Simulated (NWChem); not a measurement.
Run report: AlH$_{5}$O, single-point calculation

- system: AlH$_{5}$O (Al(H2O)H3)
- method: OPBE/DGauss-TZVP, RKS (NWChem 7.3.0)

The geometry comes from this level: GFN2-xTB.

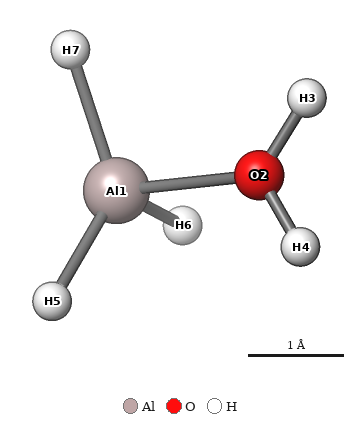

**Figure 1.** The structure as given in the input (ball-and-stick view, seen at a tilt; atoms are numbered from 1 in the order of the input). Sticks mark near contacts. Bond lengths as drawn: Al–H 1.57 Å, Al–O 1.89 Å and H–O 0.96 Å.

Input file
```
echo
START work
TITLE "AlH5O energy"
memory total 2200 mb

GEOMETRY units angstrom noautoz
Al       0.038170      -0.063310      -0.878000
O       -0.024940       0.038110       1.009060
H       -0.734700      -0.319470       1.555830
H        0.587960       0.568180       1.531290
H        1.607200      -0.040110      -0.978390
H       -0.735740       1.245780      -1.269530
H       -0.737950      -1.429180      -0.970260
END

BASIS spherical
Al library "tzvp (dft orbital)"
O library "tzvp (dft orbital)"
H library "tzvp (dft orbital)"
END

DFT
xc optx cpbe96
mult 1
grid coarse
convergence energy 1e-09
vectors input hcore
noprint "final vectors analysis"
END

TASK dft energy
```

Launched with:
```bash
nwchem work.nw > work.out
```

What the program printed
```
============================== echo of input deck ==============================
echo
START work
TITLE "AlH5O energy"
memory total 2200 mb

GEOMETRY units angstrom noautoz
Al       0.038170      -0.063310      -0.878000
O       -0.024940       0.038110       1.009060
H       -0.734700      -0.319470       1.555830
H        0.587960       0.568180       1.531290
H        1.607200      -0.040110      -0.978390
H       -0.735740       1.245780      -1.269530
H       -0.737950      -1.429180      -0.970260
END

BASIS spherical
Al library "tzvp (dft orbital)"
O library "tzvp (dft orbital)"
H library "tzvp (dft orbital)"
END

DFT
xc optx cpbe96
mult 1
grid coarse
convergence energy 1e-09
vectors input hcore
noprint "final vectors analysis"
END

TASK dft energy
================================================================================

             Northwest Computational Chemistry Package (NWChem) 7.3.0
             --------------------------------------------------------

           Job information
           ---------------

    nwchem branch   = 7.3.0
    use scalapack   = T
    input           = work.nw
    prefix          = work.
    data base       = ./work.db
    status          = startup
    nproc           =        1

           Memory information
           ------------------

    heap     =     72089594 doubles =      550.0 Mbytes
    stack    =     72089599 doubles =      550.0 Mbytes
    global   =    144179200 doubles =     1100.0 Mbytes (distinct from heap & stack)
    total    =    288358393 doubles =     2200.0 Mbytes
    verify   = yes
    hardfail = no

           Directory information
           ---------------------

  0 permanent = .
  0 scratch   = .

                                NWChem Input Module
                                -------------------

                                   AlH5O energy
                                   ------------

 Scaling coordinates for geometry "geometry" by  1.889725989
 (inverse scale =  0.529177249)

 C1  symmetry detected

                             Geometry "geometry" -> ""
                             -------------------------

 Output coordinates in angstroms (scale by  1.889725989 to convert to a.u.)

  No.       Tag          Charge          X              Y              Z
 ---- ---------------- ---------- -------------- -------------- --------------
    1 Al                  13.0000    -0.00085699    -0.74624001     0.00503703
    2 O                    8.0000     0.00019437     1.14459662     0.00473085
    3 H                    1.0000    -0.78939890     1.69521315    -0.05807093
    4 H                    1.0000     0.80354141     1.67330115    -0.06197619
    5 H                    1.0000     1.31640644    -0.89814982     0.85014769
    6 H                    1.0000     0.08422083    -1.04123758    -1.53499130
    7 H                    1.0000    -1.40518387    -0.88477976     0.70156253

      Atomic Mass
      -----------

      Al                26.981540
      O                 15.994910
      H                  1.007825

 Effective nuclear repulsion energy (a.u.)      63.2074945258

            Nuclear Dipole moment (a.u.)
            ----------------------------
        X                 Y               Z
 ---------------- ---------------- ----------------
     0.0000000000    -0.0000000000     0.0000000000

            XYZ format geometry
            -------------------
     7
 geometry
 Al                   -0.00085699    -0.74624001     0.00503703
 O                     0.00019437     1.14459662     0.00473085
 H                    -0.78939890     1.69521315    -0.05807093
 H                     0.80354141     1.67330115    -0.06197619
 H                     1.31640644    -0.89814982     0.85014769
 H                     0.08422083    -1.04123758    -1.53499130
 H                    -1.40518387    -0.88477976     0.70156253

 ==============================================================================
                                internuclear distances
 ------------------------------------------------------------------------------
       center one      |      center two      | atomic units |  angstroms
 ------------------------------------------------------------------------------
    2 O                |   1 Al               |     3.57316  |     1.89084
    3 H                |   2 O                |     1.82295  |     0.96467
    4 H                |   2 O                |     1.82174  |     0.96403
    5 H                |   1 Al               |     2.97142  |     1.57241
    6 H                |   1 Al               |     2.96750  |     1.57033
    7 H                |   1 Al               |     2.97383  |     1.57368
 ------------------------------------------------------------------------------
                         number of included internuclear distances:          6
 ==============================================================================

 ==============================================================================
                                 internuclear angles
 ------------------------------------------------------------------------------
        center 1       |       center 2       |       center 3       |  degrees
 ------------------------------------------------------------------------------
    2 O                |   1 Al               |   5 H                |    95.52
    2 O                |   1 Al               |   6 H                |   100.82
    2 O                |   1 Al               |   7 H                |    95.08
    5 H                |   1 Al               |   6 H                |   117.62
    5 H                |   1 Al               |   7 H                |   120.08
    6 H                |   1 Al               |   7 H                |   117.77
    1 Al               |   2 O                |   3 H                |   124.77
    1 Al               |   2 O                |   4 H                |   123.29
    3 H                |   2 O                |   4 H                |   111.38
 ------------------------------------------------------------------------------
                            number of included internuclear angles:          9
 ==============================================================================

                      Basis "ao basis" -> "" (spherical)
                      -----
  [basis functions not shown]

 Summary of "ao basis" -> "" (spherical)
 ------------------------------------------------------------------------------
       Tag                 Description            Shells   Functions and Types
 ---------------- ------------------------------  ------  ---------------------
 Al                    tzvp (dft orbital)           10       22   5s4p1d
 O                     tzvp (dft orbital)            8       18   4s3p1d
 H                     tzvp (dft orbital)            4        6   3s1p

  pbe96 is a nonlocal functional; adding pw91lda local functional.

                                 NWChem DFT Module
                                 -----------------

                                   AlH5O energy

 Summary of "ao basis" -> "ao basis" (spherical)
 ------------------------------------------------------------------------------
       Tag                 Description            Shells   Functions and Types
 ---------------- ------------------------------  ------  ---------------------
 Al                    tzvp (dft orbital)           10       22   5s4p1d
 O                     tzvp (dft orbital)            8       18   4s3p1d
 H                     tzvp (dft orbital)            4        6   3s1p

  Caching 1-el integrals
  itol2e modified to match energy
  convergence criterion.
  tol_rho modified to match energy
  convergence criterion.

            General Information
            -------------------
          SCF calculation type: DFT
          Wavefunction type:  closed shell.
          No. of atoms     :     7
          No. of electrons :    26
           Alpha electrons :    13
            Beta electrons :    13
          Charge           :     0
          Spin multiplicity:     1
          Use of symmetry is: off; symmetry adaption is: off
          Maximum number of iterations:  50
          AO basis - number of functions:    70
                     number of shells:    38
          Convergence on energy requested:  1.00D-09
          Convergence on density requested:  1.00D-05
          Convergence on gradient requested:  5.00D-04

              XC Information
              --------------
                        Slater Exchange Functional  1.052 local
                      OPTX     Exchange Functional  1.432 non-local
            Perdew 1991 LDA Correlation Functional  1.000 local
           PerdewBurkeErnz. Correlation Functional  1.000 non-local

             Grid Information
             ----------------
          Grid used for XC integration:  coarse
          Radial quadrature: Mura-Knowles
          Angular quadrature: Lebedev.
          Tag              B.-S. Rad. Rad. Pts. Rad. Cut. Ang. Pts.
          ---              ---------- --------- --------- ---------
          Al                  1.25       70           8.0       302
          O                   0.60       35           8.0       302
          H                   0.35       35          10.0       302
          Grid pruning is: on
          Number of quadrature shells:   280
          Spatial weights used:  Erf1

          Convergence Information
          -----------------------
          Convergence aids based upon iterative change in
          total energy or number of iterations.
          Levelshifting, if invoked, occurs when the
          HOMO/LUMO gap drops below (HL_TOL):  1.00D-02
          DIIS, if invoked, will attempt to extrapolate
          using up to (NFOCK): 10 stored Fock matrices.

                    Damping( 0%)  Levelshifting(0.5)       DIIS
                  --------------- ------------------- ---------------
          dE  on:    start            ASAP                start
          dE off:    2 iters         50 iters            50 iters

      Screening Tolerance Information
      -------------------------------
          Density screening/tol_rho:  1.00D-12
          AO Gaussian exp screening on grid/accAOfunc:  21
          CD Gaussian exp screening on grid/accCDfunc:  20
          XC Gaussian exp screening on grid/accXCfunc:  20
          Schwarz screening/accCoul:  1.00D-10

      Non-variational initial energy
      ------------------------------

 Total energy =      63.207495
 1-e energy   =       0.000000
 2-e energy   =       0.000000
 HOMO         =     -10.762218
 LUMO         =     -10.656840

   Time after variat. SCF:      0.1
   Time prior to 1st pass:      0.1

 Grid_pts file          = ./work.gridpts.0
 Record size in doubles =  12289        No. of grid_pts per rec  =   3070
 Max. records in memory =     32        Max. recs in file   = *********

           Memory utilization after 1st SCF pass:
           Heap Space remaining (MW):       38.14            38138546
          Stack Space remaining (MW):       72.09            72089012

   convergence    iter        energy       DeltaE   RMS-Dens  Diis-err    time
 ---------------- ----- ----------------- --------- --------- ---------  ------
 d= 0,ls=0.0,diis     1   -298.1187918423 -3.61D+02  7.51D-01  2.86D+02     0.8
 d= 0,ls=0.0,diis     2   -298.0541288923  6.47D-02  1.97D-01  1.53D+02     1.3
 d= 0,ls=0.0,diis     3   -311.3345399698 -1.33D+01  1.17D-01  4.84D+01     1.9
 d= 0,ls=0.0,diis     4   -304.1475467858  7.19D+00  1.25D-01  4.72D+01     2.5
 d= 0,ls=0.0,diis     5   -314.5229750651 -1.04D+01  7.27D-02  2.88D+01     3.0
 d= 0,ls=0.0,diis     6   -319.9860535468 -5.46D+00  1.46D-01  5.78D+00     3.6
 d= 0,ls=0.0,diis     7   -317.0176982289  2.97D+00  1.47D-01  9.90D+00     4.2
 d= 0,ls=0.0,diis     8   -320.5462750798 -3.53D+00  2.95D-03  2.21D-01     4.8
  Resetting Diis
 d= 0,ls=0.0,diis     9   -320.5674088600 -2.11D-02  9.35D-04  2.64D-03     5.3
 d= 0,ls=0.0,diis    10   -320.5679780623 -5.69D-04  3.17D-04  4.33D-04     5.9
 d= 0,ls=0.0,diis    11   -320.5679521455  2.59D-05  1.59D-04  8.49D-04     6.5
 d= 0,ls=0.0,diis    12   -320.5680278046 -7.57D-05  3.87D-05  1.79D-05     7.2
 d= 0,ls=0.0,diis    13   -320.5680300795 -2.27D-06  6.05D-06  1.17D-07     7.8
 d= 0,ls=0.0,diis    14   -320.5680301053 -2.58D-08  1.20D-06  7.63D-09     8.4
 d= 0,ls=0.0,diis    15   -320.5680301069 -1.59D-09  1.02D-07  8.35D-11     9.0
 d= 0,ls=0.0,diis    16   -320.5680301069 -1.77D-11  1.41D-08  1.24D-12     9.6

         Total DFT energy =     -320.568030106878
      One electron energy =     -569.472257171571
           Coulomb energy =      214.720359313925
    Exchange-Corr. energy =      -29.023626775052
 Nuclear repulsion energy =       63.207494525820

 Numeric. integr. density =       25.999987622039

     Total iterative time =      9.5s

 center of mass
 --------------
 x =  -0.00040746 y =  -0.05031251 z =   0.00422845

 moments of inertia (a.u.)
 ------------------
         171.289964890590           0.000000000000           0.000000000000
           0.000000000000          30.816709343124          -0.000000000000
           0.000000000000          -0.000000000000         176.343906531417

     Multipole analysis of the density
     ---------------------------------

     L   x y z        total         alpha         beta         nuclear
     -   - - -        -----         -----         ----         -------
     0   0 0 0      0.000000    -13.000000    -13.000000     26.000000

     1   1 0 0      0.008669      0.004335      0.004335      0.000000
     1   0 1 0      2.051927      1.025963      1.025963     -0.000000
     1   0 0 1     -0.079479     -0.039739     -0.039739      0.000000

     2   2 0 0    -17.098048    -17.447045    -17.447045     17.796042
     2   1 1 0      0.037340      0.037034      0.037034     -0.036728
     2   1 0 1     -0.009143     -0.004624     -0.004624      0.000104
     2   0 2 0    -10.650924    -51.869899    -51.869899     93.088875
     2   0 1 1     -0.661412     -0.341972     -0.341972      0.022531
     2   0 0 2    -19.576257    -16.178301    -16.178301     12.780345

 Task  times  cpu:        9.6s     wall:        9.6s
 Total times  cpu:        9.6s     wall:        9.6s
```

Key numbers

```csv
quantity,value
outcome,converged
total energy,−320.568030 hartree
basis functions,70
dipole moment,5.22 D
hardware,"1 thread of Intel Xeon @ 3.00GHz (Skylake/Cascade Lake), 64 GiB of memory available, shared host"
wall time,10 s
peak memory,0.094 GiB
```

Notes

Settings chosen away from the usual ones: guess set to hcore; scf_conv set to 1e-09 (from 1e-07).
